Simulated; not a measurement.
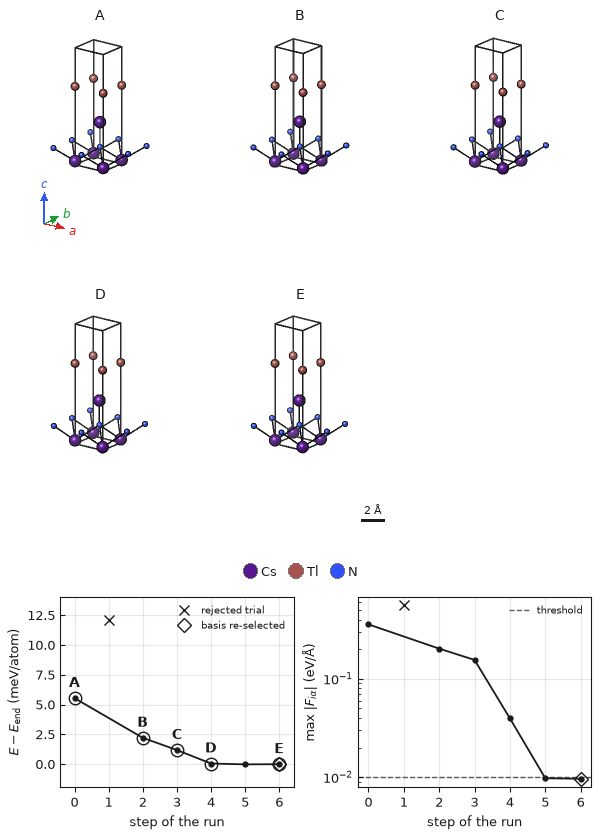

Frames of a relaxation of crystalline Cs2TlN (built on the Cd2TeSe-156 type type), marked on the history of the run. A ball-and-stick model of the cell of the calculation, seen slightly off an axis.

The calculation used an electronic-structure code, DFT, r2SCAN+rVV10, plane waves, PAW. (plane-wave cutoff 500 eV; k-point mesh 6 × 6 × 2; occupations fermi dirac; smearing width 0.03 eV; no spin polarisation; cell and atoms relaxed; force threshold 0.01 eV/Å; at most 120 steps)

What happens along the run?

The energy falls by 5.5 meV per atom in 4 accepted moves (6 points after the start). The largest force component goes from 0.36 to 0.0096 eV/Å. The pressure goes from 0.09 to −0.01 GPa. The line search rejected the trial step at point 1 of the run. The SCF was repeated once at an unchanged geometry on a basis and grid sized afresh for the cell, which shifted the energy by less than 0.05 meV per atom at most. The largest move relative to the cell is that of the N atom, 0.062 Å along +c. Largest moves by element: N 0.062 Å, Cs 0.043 Å, Tl 0.005 Å. The volume changes by −1.9 %, with a = b 4.133 → 4.045 Å (−2.1 %), c 10.478 → 10.728 Å (+2.4 %). Some distances before and after: Cs–N 2.233 → 2.181 Å, Cs–N 2.782 → 2.803 Å. Among the angles between lasting bonds that change: N–Cs–N 95.9° → 92.3°, Cs–N–Cs 95.9° → 92.3°, Cs–N–Cs 121.0° → 123.6°. The space group stays P3m1 (No. 156). The run took 3 min on 2 threads of Intel(R) Xeon(R) Platinum 8259CL CPU @ 2.50GHz (Skylake/Cascade Lake) (shared host), peak memory 0.96 GiB. From step 0 to 2: a Cs atom moves most (0.04 Å), volume −0.2 %, energy −3.3 meV per atom. From step 2 to 3: volume −0.6 %, energy −1.0 meV per atom. From step 3 to 4: a Cs atom moves most (0.03 Å), volume −1.2 %, energy −1.1 meV per atom. From step 4 to 6: energy −0.1 meV per atom.
